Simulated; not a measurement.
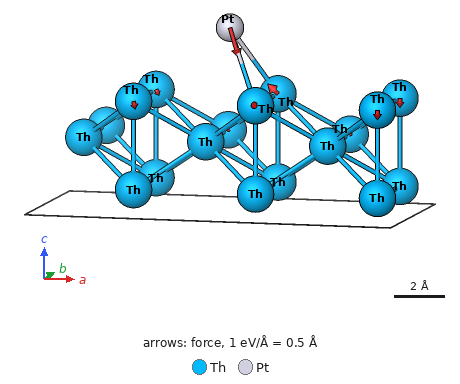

Starting geometry of a slab of composition Th₁₈Pt with the computed forces as red arrows. Style: ball-and-stick. Shown: the cell of the calculation, outlined in the plane, without the vacuum (origin shifted), slightly off an axis.

It is Pt on Th(110), set down by a guess. The run was meant to prepare an end point of a later path (adatom hop) calculation, from a guessed geometry; whether the relaxed structure still is that end point isn't judged here. 6 atoms are held fixed.

The calculation used DFT PBEsol, scalar-relativistic, plane waves, PAW.

Input
```yaml
crystal:
  lattice:
    - [15.24, 0.0, 0.0]
    - [0.0, 7.184205, 0.0]
    - [0.0, 0.0, 14.592102]
  atoms:
    - { symbol: Th, position: [0.0, 0.0, 0.0685302] }
    - { symbol: Th, position: [0.3333333, 0.0, 0.0685302] }
    - { symbol: Th, position: [0.6666667, 0.0, 0.0685302] }
    - { symbol: Th, position: [0.0, 0.5, 0.0685302] }
    - { symbol: Th, position: [0.3333333, 0.5, 0.0685302] }
    - { symbol: Th, position: [0.6666667, 0.5, 0.0685302] }
    - { symbol: Th, position: [0.1666667, 0.25, 0.191614] }
    - { symbol: Th, position: [0.5, 0.25, 0.191614] }
    - { symbol: Th, position: [0.8333333, 0.25, 0.191614] }
    - { symbol: Th, position: [0.1666667, 0.75, 0.191614] }
    - { symbol: Th, position: [0.5, 0.75, 0.191614] }
    - { symbol: Th, position: [0.8333333, 0.75, 0.191614] }
    - { symbol: Th, position: [0.0, 0.0, 0.3146978] }
    - { symbol: Th, position: [0.3333333, 0.0, 0.3146978] }
    - { symbol: Th, position: [0.6666667, 0.0, 0.3146978] }
    - { symbol: Th, position: [0.0, 0.5, 0.3146978] }
    - { symbol: Th, position: [0.3333333, 0.5, 0.3146978] }
    - { symbol: Th, position: [0.6666667, 0.5, 0.3146978] }
    - { symbol: Pt, position: [0.2240059, 0.8218368, 0.5072677] }
basis:
  ecutwfc: 420.0
kpoints:
  mp_grid: { grid: [1, 3, 1] }
hamiltonian:
  xc: pbesol
scf:
  occupations: { method: fermi_dirac, width: 0.15 }
  lower_state_search: "off"
relax:
  f_tol: 0.03
  max_steps: 60
  adjacent_minimum: "off"
  constraints: [{ sites: [0, 1, 2, 3, 4, 5] }]
```

Launched with:
```bash
dft run input.yaml --threads 4 --pin off --max-ram 10240MiB --backend cpu --events-out ev --progress --plain --runs-dir out
```

Q: Is this structure relaxed? If not, where do the atoms go?

A: It isn't relaxed: the largest force vector, on Pt19, is 2.63 eV/Å. The final displacements follow the starting forces only in part (cosine between the two patterns 0.68). The atom that moves furthest is Pt19 (2.68 Å at 22° to the normal (−c side)). By element the largest moves are Pt 2.68 Å, Th 0.66 Å. The cell stays as it was. Among the contacts that change: Th16–Pt19 4.990 → 2.919 Å, Th10–Pt19 4.717 → 2.791 Å, Th13–Pt19 4.603 → 2.919 Å, Th17–Pt19 4.002 → 2.919 Å. New near contacts form, among them: Th10–Pt19 (4.72 → 2.79 Å), Th13–Pt19 (4.60 → 2.92 Å), Th16–Pt19 (4.99 → 2.92 Å). Bond angles that change, for instance: Th14–Pt19–Th17 56.7° → 73.1°. The energy falls by 5.614 eV per cell of the calculation in 18 accepted moves (19 points after the start). Largest force component left free by the constraints: 2.5 eV/Å at the start, 0.01 eV/Å at the end. 1 step only repeated the SCF at the same geometry.

Limits of the set-up: the periodic images lie only 7.2 Å apart, so the values are limited by the cell's size.

Time and hardware: the PBEsol relaxation behind this (19 atoms in its input) took 6.1 min of wall time on 4 threads of Intel Xeon Platinum 8259CL (Skylake/Cascade Lake), with a peak memory of 2.8 GiB. The host was shared, and the program was a development build.
